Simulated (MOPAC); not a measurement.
# One shape, several levels: CH5ISi (SMILES [H][Si]([H])(C)I)

Aim: a comparison of 3 runs (PM3, PM6, PM7) of CH5ISi. 

The results are computed with MOPAC 23.2.5.

11 further runs of the same task are left out: 2 that didn't finish, 9 set aside as unsound or not needed.

### Step 1. The system as given

CH5ISi has 8 atoms, charge 0, and is taken as a singlet. As SMILES, `[H][Si]([H])(C)I`. The shape is that of a GFN2-xTB optimisation.

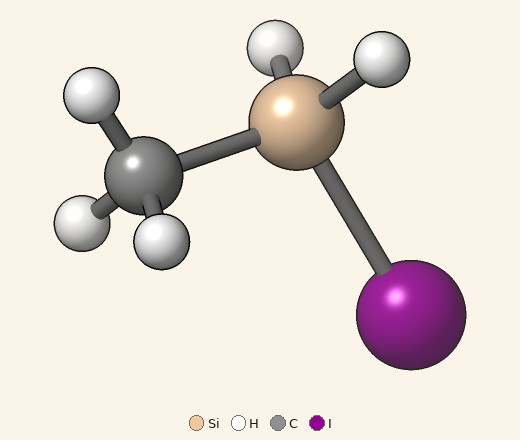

The structure, seen from a chosen angle (silicon light orange, hydrogen white, carbon grey, iodine purple).

### Step 2. Energy and forces at PM3 (run 1)

job.mop reads:

```
DISP BONDS GRADIENTS 1SCF PM3 AUX(PRECISION=6) T=10M THREADS=1
CH5ISi gradient

Si     0.515740 +1    -0.596810 +1     0.369320 +1
H      0.475470 +1    -0.683500 +1     1.822170 +1
H      1.868210 +1    -0.705140 +1    -0.158230 +1
C     -0.403670 +1     0.912240 +1    -0.293560 +1
H      0.034610 +1     1.833020 +1     0.082280 +1
H     -1.449800 +1     0.898810 +1     0.000730 +1
H     -0.368770 +1     0.949220 +1    -1.380270 +1
I     -0.671810 +1    -2.607840 +1    -0.442430 +1
```

Started as:

```sh
mopac job.mop
```

job.out:

```text
MOPAC v23.2.5
PM3 CALCULATION RESULTS
[...]
           Empirical Formula: C H5 Si I  =     8 atoms
      MOLECULAR POINT GROUP   :   Cs
[...]
     SCF FIELD WAS ACHIEVED
[...]
                              SUM =        -13.87083 KCAL/MOL = FINAL HEAT OF FORMATION
          TOTAL ENERGY            =       -557.81635 EV
          ELECTRONIC ENERGY       =      -1333.93526 EV
          CORE-CORE REPULSION     =        776.11891 EV
          COSMO AREA              =        126.72 SQUARE ANGSTROMS
          COSMO VOLUME            =        119.71 CUBIC ANGSTROMS
          GRADIENT NORM           =         34.23756          =       12.10481 PER ATOM
          IONIZATION POTENTIAL    =         10.462329 EV
          HOMO LUMO ENERGIES (EV) =        -10.462 -1.960
          NO. OF FILLED LEVELS    =         10
          MOLECULAR WEIGHT        =        172.0405         POINT GROUP:  Cs
[...]
                             CARTESIAN COORDINATES
   1   Si        0.515740000    -0.596810000     0.369320000
   2    H        0.475470000    -0.683500000     1.822170000
   3    H        1.868210000    -0.705140000    -0.158230000
   4    C       -0.403670000     0.912240000    -0.293560000
   5    H        0.034610000     1.833020000     0.082280000
   6    H       -1.449800000     0.898810000     0.000730000
   7    H       -0.368770000     0.949220000    -1.380270000
   8    I       -0.671810000    -2.607840000    -0.442430000
           Empirical Formula: C H5 Si I  =     8 atoms
      MOLECULAR POINT GROUP   :   Cs
[...]
              NET ATOMIC CHARGES AND DIPOLE CONTRIBUTIONS
  ATOM NO.   TYPE          CHARGE      No. of ELECS.   s-Pop       p-Pop
    1         Si           0.665438        3.3346     1.00114     2.33342
    2          H          -0.099149        1.0991     1.09915
    3          H          -0.099049        1.0990     1.09905
    4          C          -0.265673        4.2657     1.15172     3.11395
    5          H           0.064305        0.9357     0.93570
    6          H           0.067173        0.9328     0.93283
    7          H           0.065264        0.9347     0.93474
    8          I          -0.398308        7.3983     1.83520     5.56310
 DIPOLE           X         Y         Z       TOTAL
 POINT-CHG.     1.761     3.732     1.202     4.298
 HYBRID        -0.215     0.010    -0.153     0.264
 SUM            1.546     3.742     1.049     4.182
[...]
 * JOB ENDED NORMALLY *
[...]
```

Run time: 0.04 s. Hardware: 1 thread of Arm Neoverse N1, shared host.

### Step 3. Energy and gradient at PM6 (run 2)

calc.mop reads:

```
PM6 1SCF BONDS GRADIENTS DISP AUX(PRECISION=6) THREADS=1
SiH2MeI, PM6

Si     0.515740 1    -0.596810 1     0.369320 1
H      0.475470 1    -0.683500 1     1.822170 1
H      1.868210 1    -0.705140 1    -0.158230 1
C     -0.403670 1     0.912240 1    -0.293560 1
H      0.034610 1     1.833020 1     0.082280 1
H     -1.449800 1     0.898810 1     0.000730 1
H     -0.368770 1     0.949220 1    -1.380270 1
I     -0.671810 1    -2.607840 1    -0.442430 1
```

Started as:

```sh
mopac calc.mop
```

calc.out:

```text
MOPAC v23.2.5
PM6 CALCULATION RESULTS
[...]
           Empirical Formula: C H5 Si I  =     8 atoms
      MOLECULAR POINT GROUP   :   Cs
[...]
     SCF FIELD WAS ACHIEVED
[...]
                              SUM =        -14.48595 KCAL/MOL = FINAL HEAT OF FORMATION
          TOTAL ENERGY            =       -513.13557 EV
          ELECTRONIC ENERGY       =      -1289.04871 EV
          CORE-CORE REPULSION     =        775.91313 EV
          COSMO AREA              =        126.72 SQUARE ANGSTROMS
          COSMO VOLUME            =        119.71 CUBIC ANGSTROMS
          GRADIENT NORM           =         45.51801          =       16.09305 PER ATOM
          IONIZATION POTENTIAL    =          9.523091 EV
          HOMO LUMO ENERGIES (EV) =         -9.523 -0.917
          NO. OF FILLED LEVELS    =         10
          MOLECULAR WEIGHT        =        172.0405         POINT GROUP:  Cs
[...]
                             CARTESIAN COORDINATES
   1   Si        0.515740000    -0.596810000     0.369320000
   2    H        0.475470000    -0.683500000     1.822170000
   3    H        1.868210000    -0.705140000    -0.158230000
   4    C       -0.403670000     0.912240000    -0.293560000
   5    H        0.034610000     1.833020000     0.082280000
   6    H       -1.449800000     0.898810000     0.000730000
   7    H       -0.368770000     0.949220000    -1.380270000
   8    I       -0.671810000    -2.607840000    -0.442430000
           Empirical Formula: C H5 Si I  =     8 atoms
      MOLECULAR POINT GROUP   :   Cs
[...]
              NET ATOMIC CHARGES AND DIPOLE CONTRIBUTIONS
  ATOM NO.   TYPE          CHARGE      No. of ELECS.   s-Pop       p-Pop       d-Pop
    1         Si           0.420768        3.5792     1.18578     1.81757     0.57588
    2          H           0.025622        0.9744     0.97438
    3          H           0.025563        0.9744     0.97444
    4          C          -0.780119        4.7801     1.08004     3.70008
    5          H           0.195888        0.8041     0.80411
    6          H           0.203470        0.7965     0.79653
    7          H           0.202832        0.7972     0.79717
    8          I          -0.294022        7.2940     1.91916     5.37262     0.00223
 DIPOLE           X         Y         Z       TOTAL
 POINT-CHG.     2.048     2.416     1.409     3.466
 HYBRID        -1.106     0.128    -0.781     1.361
 SUM            0.942     2.544     0.628     2.784
[...]
 * JOB ENDED NORMALLY *
[...]
```

Wall time 0.04 s (1 thread of Arm Neoverse N1, shared host).

### Step 4. Energy and forces at PM7 (run 3)

job.mop reads:

```
PM7 1SCF DISP GRADIENTS BONDS AUX(PRECISION=9) THREADS=1
SiH2MeI, PM7

Si 0.515740 1 -0.596810 1 0.369320 1
H 0.475470 1 -0.683500 1 1.822170 1
H 1.868210 1 -0.705140 1 -0.158230 1
C -0.403670 1 0.912240 1 -0.293560 1
H 0.034610 1 1.833020 1 0.082280 1
H -1.449800 1 0.898810 1 0.000730 1
H -0.368770 1 0.949220 1 -1.380270 1
I -0.671810 1 -2.607840 1 -0.442430 1
```

Started as:

```sh
mopac job.mop
```

job.out:

```text
MOPAC v23.2.5
PM7 CALCULATION RESULTS
[...]
           Empirical Formula: C H5 Si I  =     8 atoms
      MOLECULAR POINT GROUP   :   Cs
[...]
     SCF FIELD WAS ACHIEVED
[...]
                              SUM =        -14.42312 KCAL/MOL = FINAL HEAT OF FORMATION
          TOTAL ENERGY            =       -516.00165 EV
          ELECTRONIC ENERGY       =      -1339.94404 EV
          CORE-CORE REPULSION     =        823.94238 EV
          COSMO AREA              =        126.72 SQUARE ANGSTROMS
          COSMO VOLUME            =        119.71 CUBIC ANGSTROMS
          GRADIENT NORM           =         50.36541          =       17.80686 PER ATOM
          IONIZATION POTENTIAL    =          9.381497 EV
          HOMO LUMO ENERGIES (EV) =         -9.381 -0.379
          NO. OF FILLED LEVELS    =         10
          MOLECULAR WEIGHT        =        172.0405         POINT GROUP:  Cs
[...]
                             CARTESIAN COORDINATES
   1   Si        0.515740000    -0.596810000     0.369320000
   2    H        0.475470000    -0.683500000     1.822170000
   3    H        1.868210000    -0.705140000    -0.158230000
   4    C       -0.403670000     0.912240000    -0.293560000
   5    H        0.034610000     1.833020000     0.082280000
   6    H       -1.449800000     0.898810000     0.000730000
   7    H       -0.368770000     0.949220000    -1.380270000
   8    I       -0.671810000    -2.607840000    -0.442430000
           Empirical Formula: C H5 Si I  =     8 atoms
      MOLECULAR POINT GROUP   :   Cs
[...]
              NET ATOMIC CHARGES AND DIPOLE CONTRIBUTIONS
  ATOM NO.   TYPE          CHARGE      No. of ELECS.   s-Pop       p-Pop       d-Pop
    1         Si           0.125814        3.8742     0.88854     2.78489     0.20076
    2          H           0.064987        0.9350     0.93501
    3          H           0.064905        0.9351     0.93510
    4          C          -0.603505        4.6035     1.04609     3.55742
    5          H           0.177409        0.8226     0.82259
    6          H           0.179660        0.8203     0.82034
    7          H           0.179255        0.8207     0.82074
    8          I          -0.188525        7.1885     1.85947     5.32512     0.00393
 DIPOLE           X         Y         Z       TOTAL
 POINT-CHG.     1.282     2.078     0.877     2.594
 HYBRID        -0.270     0.805    -0.201     0.872
 SUM            1.012     2.883     0.675     3.129
[...]
 * JOB ENDED NORMALLY *
[...]
```

Run time: 0.04 s. Hardware: 1 thread of Arm Neoverse N1, shared host.

### Step 5. All runs side by side

```tsv
run	level	heat of formation (kcal/mol)	dipole moment (D)	HOMO energy (eV)	LUMO energy (eV)	wall time
1	PM3	-13.87	4.18	-10.46	-1.96	0.04 s
2	PM6	-14.49	2.78	-9.52	-0.92	0.04 s
3	PM7	-14.42	3.13	-9.38	-0.38	0.04 s
```

### Step 6. Outcome

| quantity | value |
| --- | --- |
| run 3: total energy | -18.96271 Eh |
| run 3: dipole moment | 3.13 D |
| run 3: HOMO energy | -9.38 eV |
| run 3: LUMO energy | -0.38 eV |
| run 3: HOMO–LUMO gap | 9.00 eV |
| run 3: dispersion energy | -1.05 kJ/mol |
| run 3: heat of formation at this unrelaxed shape | -14.4 kcal/mol |
| run 3: largest force on an atom | 1.422 eV/Å |

**Reading.** The dipole moment (its size) runs from 2.78 D (PM6) to 4.18 D (PM3). The HOMO–LUMO gap runs from 8.50 eV (PM3) to 9.00 eV (PM7). Force-field and semi-empirical energies have zeros of their own, so their totals don't compare. All runs together took 0.12 s, the longest 0.04 s.
